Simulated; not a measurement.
# La on Ta(110): the work function

The potential energy of an electron, averaged over planes parallel to the surface, for a clean slab of Ta(110) and one with La on its upper face (PBE). Zero is each slab's Fermi level.

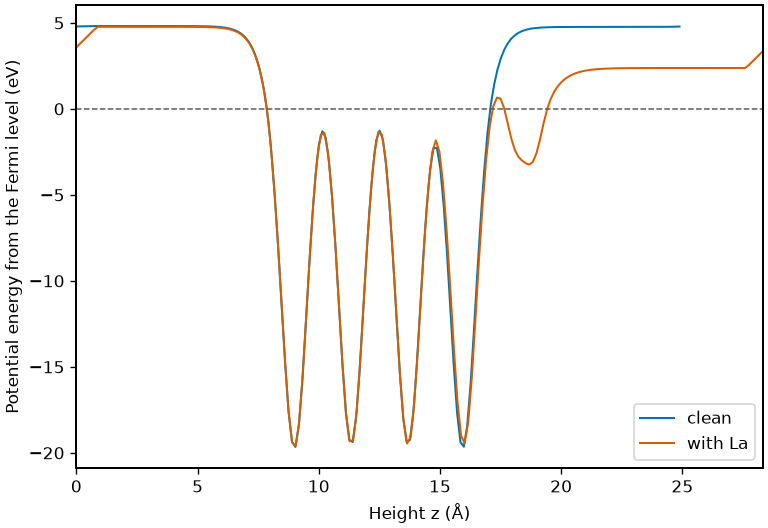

There is one La atom to 31.0 Å² of surface. La lowers the work function of the covered face from 4.77 to 2.38 eV; the bare lower face of the same slab stays at 4.77 eV. A drop means that the layer carries a dipole with its positive end outwards, of 0.41 e Å for each adsorbate. The slopes at the cell's edges are the counter-step of the dipole correction.

Unless a measurement is named, the values are calculated.

Run times and hardware (PBE, cutoff 420 eV), all on 4 threads of Arm Neoverse V1, shared host:

| run | formula | atoms | k-mesh | wall time |
| --- | --- | --- | --- | --- |
| relaxation of atoms | Ta | 4 | 12×12×1 | 22 s |
| relaxation of atoms and DOS | LaTa16 | 17 | 6×6×1 | 11 min |
